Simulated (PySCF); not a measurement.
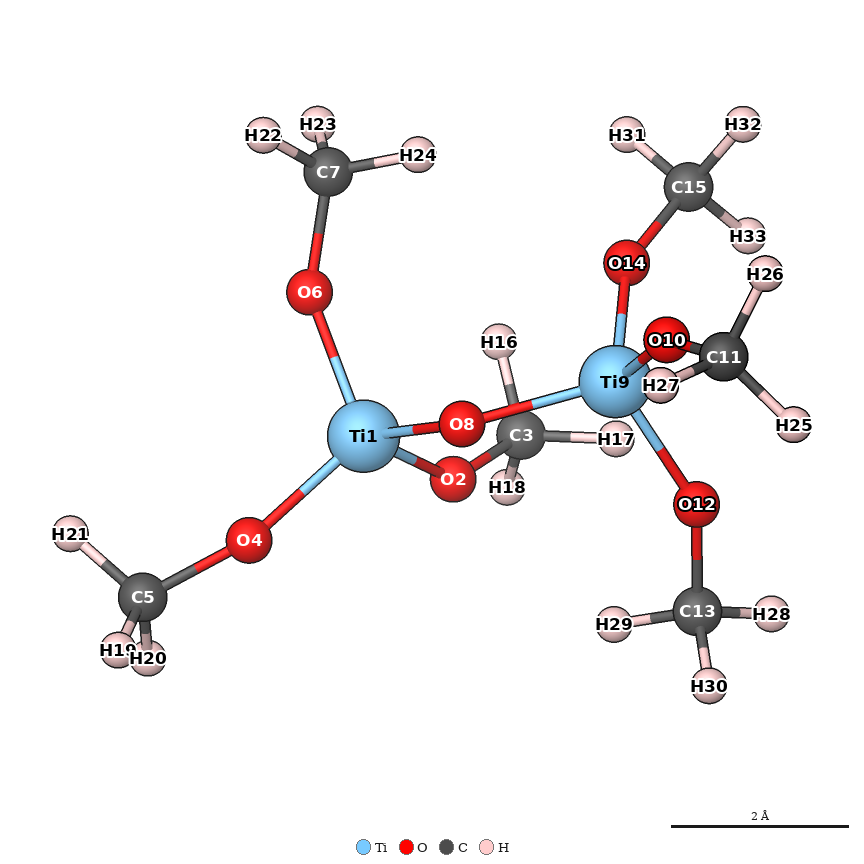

Atoms carry their numbers in the input. Charge 0, singlet. Computed geometry: PBE0-D3(BJ)/def2-SVP optimisation. No frequency run is at hand to confirm it as a minimum.

Q: Describe the coordination of atom 1.

A: Ti1 has 4 neighbours (O2 at 1.79, O4 at 1.77, O6 at 1.77, O8 at 1.80 Å); the arrangement is tetrahedral.

Q: How are the neighbours of atom 5 arranged?

A: C5 has 4 neighbours (O4 at 1.38, H19 at 1.10, H20 at 1.11, H21 at 1.11 Å); the arrangement is tetrahedral.

Q: What is the geometry at O10?

A: O10 has 2 neighbours (Ti9 at 1.77, C11 at 1.38 Å); the arrangement is bent.

Q: How are the neighbours of atom 4 arranged?

A: O4 has 2 neighbours (Ti1 at 1.77, C5 at 1.38 Å); the arrangement is bent.

Q: What is the dihedral angle O8–Ti1–O4–C5?

A: 165° in size, that is anti.

Time and hardware: the PBE0-D3(BJ)/def2-SVP geometry optimisation behind this (33 atoms in its input) took 24 min (wall time) on 2 threads of AMD EPYC 9R45, with a peak memory of 4 GiB. The host was shared, so the time is rough.
